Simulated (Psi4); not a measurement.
# Run report: CH6Si (charge +1), single-point calculation

The run: single-point calculation of CH6Si, charge +1, multiplicity 2. Method and program: TPSS/def2-TZVP, UKS (Psi4 1.11).

The run did not end well. The geometry is that of the parent species in another charge or spin state. The geometry comes from this level: PBE0-D4/def2-TZVP.

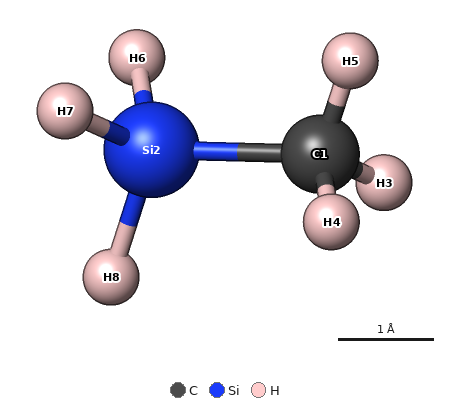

Fig. 1: The structure (ball-and-stick view, seen at a tilt; atoms are numbered from 1 in the order of the input).

The input (ch6si.dat)
```
memory 1600 mb

molecule system {
  1 2
  C     -0.181500     0.239740    -0.940300
  Si     0.162420    -0.214550     0.841500
  H     -1.240470     0.112510    -1.175580
  H      0.395470    -0.391420    -1.619800
  H      0.086600     1.280720    -1.133860
  H     -0.624960     0.646220     1.765390
  H      1.605560    -0.040010     1.159870
  H     -0.203110    -1.633210     1.102780
  symmetry c1
}

set reference uks
set puream true
set scf_type df
set dft_radial_points 99
set dft_spherical_points 590
set df_basis_scf cc-pvtz-jkfit
set maxiter 100

e = energy("tpss/def2-TZVP")
print_variables()
```

Hardware: 1 thread of Intel Xeon @ 2.70GHz, 189 GiB of memory available, shared host.

Launched with:
```bash
psi4 -n 1 ch6si.dat ch6si.out
```

What the program printed
```
Psi4 1.11 release

   => Loading Basis Set <=

    Name: DEF2-TZVP
    Role: ORBITAL
    Keyword: BASIS

         ---------------------------------------------------------
                                   SCF
                              UKS Reference
                        1 Threads,   1525 MiB Core
         ---------------------------------------------------------

  ==> Geometry <==

    Molecular point group: c1
    Full point group: C1

    Geometry (in Angstrom), charge = 1, multiplicity = 2:

       Center              X                  Y                   Z               Mass
    ------------   -----------------  -----------------  -----------------  -----------------
         C           -0.233326398756     0.308203522080    -1.208824897742    12.000000000000
         SI           0.110593601244    -0.146086477920     0.572975102258    27.976926534650
         H           -1.292296398756     0.180973522080    -1.444104897742     1.007825032230
         H            0.343643601244    -0.322956477920    -1.888324897742     1.007825032230
         H            0.034773601244     1.349183522080    -1.402384897742     1.007825032230
         H           -0.676786398756     0.714683522080     1.496865102258     1.007825032230
         H            1.553733601244     0.028453522080     0.891345102258     1.007825032230
         H           -0.254936398756    -1.564746477920     0.834255102258     1.007825032230

  Running in c1 symmetry.

  Rotational constants: A =      1.87092  B =      0.36564  C =      0.36564 [cm^-1]
  Rotational constants: A =  56088.73715  B =  10961.66602  C =  10961.65966 [MHz]
  Nuclear repulsion =   62.848655984179004

  Charge       = 1
  Multiplicity = 2
  Electrons    = 25
  Nalpha       = 13
  Nbeta        = 12

  ==> Algorithm <==

  SCF Algorithm Type is DF.
  DIIS enabled.
  MOM disabled.
  Fractional occupation disabled.
  Guess Type is SAD.
  Energy threshold   = 1.00e-06
  Density threshold  = 1.00e-06
  Integral threshold = 1.00e-12

  ==> Primary Basis <==

  Basis Set: DEF2-TZVP
    Blend: DEF2-TZVP
    Number of shells: 48
    Number of basis functions: 104
    Number of Cartesian functions: 114
    Spherical Harmonics?: true
    Max angular momentum: 3

  ==> DFT Potential <==

   => LibXC <=

    Version 7.1.2

   => Composite Functional: TPSS <=

    TPSS Meta-GGA XC Functional

    Deriv               =              1
    GGA                 =           TRUE
    Meta                =           TRUE

    Exchange Hybrid     =          FALSE
    MP2 Hybrid          =          FALSE

   => Exchange Functionals <=

    1.0000   XC_MGGA_X_TPSS

   => Correlation Functionals <=

    1.0000   XC_MGGA_C_TPSS

   => LibXC Density Thresholds  <==

    XC_MGGA_C_TPSS:  1.00E-15
    XC_MGGA_X_TPSS:  1.00E-15

   => Molecular Quadrature <=

    Radial Scheme          =       TREUTLER
    Pruning Scheme         =           NONE
    Nuclear Scheme         =       TREUTLER

    Blocking Scheme        =         OCTREE
    BS radius alpha        =              1
    Pruning alpha          =              1
    Radial Points          =             99
    Spherical Points       =            590
    Total Points           =         445454
    Total Blocks           =           3229
    Max Points             =            256
    Max Functions          =            104
    Weights Tolerance      =       1.00E-15

   => Loading Basis Set <=

    Name: CC-PVTZ-JKFIT
    Role: JKFIT
    Keyword: DF_BASIS_SCF

  ==> Integral Setup <==

  DFHelper Memory: AOs need 0.034 GiB; user supplied 0.034 GiB.
  SCF_SUBTYPE=INCORE selected. In-core MEM_DF algorithm will be used.
  Using in-core AOs.

  ==> MemDFJK: Density-Fitted J/K Matrices <==

    J tasked:                   Yes
    K tasked:                    No
    wK tasked:                   No
    Memory [MiB]:                34
    Algorithm:                 Core
    Schwarz Cutoff:           1E-12
    Mask sparsity (%):       0.1664
    Fitting Condition:        1E-10

   => Auxiliary Basis Set <=

  Basis Set: CC-PVTZ-JKFIT
    Blend: CC-PVTZ-JKFIT
    Number of shells: 122
    Number of basis functions: 380
    Number of Cartesian functions: 451
    Spherical Harmonics?: true
    Max angular momentum: 4

  Cached 33.4% of DFT collocation blocks in 0.958 [GiB].

  Minimum eigenvalue in the overlap matrix is 1.2592519034E-03.
  Reciprocal condition number of the overlap matrix is 1.8030986998E-04.
    Using symmetric orthogonalization.

  ==> Pre-Iterations <==

  SCF Guess: Superposition of Atomic Densities via on-the-fly atomic UHF (no occupation information).

   -------------------------
    Irrep   Nso     Nmo
   -------------------------
     A        104     104
   -------------------------
    Total     104     104
   -------------------------

  ==> Iterations <==

                           Total Energy        Delta E     RMS |[F,P]|

   @DF-UKS iter SAD:  -330.72273944310353   -3.30723e+02   0.00000e+00
   @DF-UKS iter   1:  -330.50981566257565    2.12924e-01   7.98862e-03 ADIIS/DIIS
   @DF-UKS iter   2:  -329.81527595329243    6.94540e-01   1.12043e-02 ADIIS/DIIS
   @DF-UKS iter   3:  -330.80548204242058   -9.90206e-01   1.87181e-03 ADIIS/DIIS
   @DF-UKS iter   4:  -330.79170318937963    1.37789e-02   2.54230e-03 ADIIS/DIIS
   @DF-UKS iter   5:  -330.82992700829908   -3.82238e-02   1.50285e-03 ADIIS/DIIS
   @DF-UKS iter   6:  -330.81289565958423    1.70313e-02   1.76518e-03 ADIIS/DIIS
   @DF-UKS iter   7:  -330.84529267560504   -3.23970e-02   6.34011e-04 ADIIS/DIIS
   @DF-UKS iter   8:  -330.80589365056011    3.93990e-02   1.93308e-03 ADIIS/DIIS
   @DF-UKS iter   9:  -330.84375298422907   -3.78593e-02   6.67778e-04 ADIIS/DIIS
   @DF-UKS iter  10:  -330.83880947203670    4.94351e-03   9.11858e-04 ADIIS/DIIS
   @DF-UKS iter  11:  -330.80799004533685    3.08194e-02   1.97317e-03 ADIIS/DIIS
   @DF-UKS iter  12:  -330.84675729973611   -3.87673e-02   6.57166e-04 ADIIS/DIIS
   @DF-UKS iter  13:  -330.84902714427841   -2.26984e-03   3.46478e-04 ADIIS/DIIS
   @DF-UKS iter  14:  -330.84931202217126   -2.84878e-04   3.25408e-04 ADIIS/DIIS
   @DF-UKS iter  15:  -330.84851971451150    7.92308e-04   4.68535e-04 ADIIS/DIIS
   @DF-UKS iter  16:  -330.84897808198002   -4.58367e-04   4.09025e-04 ADIIS/DIIS
   @DF-UKS iter  17:  -330.84917622735912   -1.98145e-04   3.79990e-04 ADIIS/DIIS
   @DF-UKS iter  18:  -330.84936285064549   -1.86623e-04   3.37443e-04 ADIIS/DIIS
   @DF-UKS iter  19:  -330.84960059816808   -2.37748e-04   3.03510e-04 ADIIS/DIIS
   @DF-UKS iter  20:  -330.85028384229508   -6.83244e-04   2.08999e-04 ADIIS/DIIS
   @DF-UKS iter  21:  -330.85030089034859   -1.70481e-05   2.17770e-04 ADIIS/DIIS
   @DF-UKS iter  22:  -330.85060966336056   -3.08773e-04   1.35360e-04 ADIIS/DIIS
   @DF-UKS iter  23:  -330.85081772311139   -2.08060e-04   3.24791e-05 DIIS
   @DF-UKS iter  24:  -330.85082804841306   -1.03253e-05   1.18369e-05 DIIS
```

What the run reported

| quantity | value |
| --- | --- |
| outcome | stopped at the time limit |
| wall time | 3 min |
| peak memory | 1.3 GiB |

Diagnosis

The run was cut off by its time limit, so the output is incomplete.
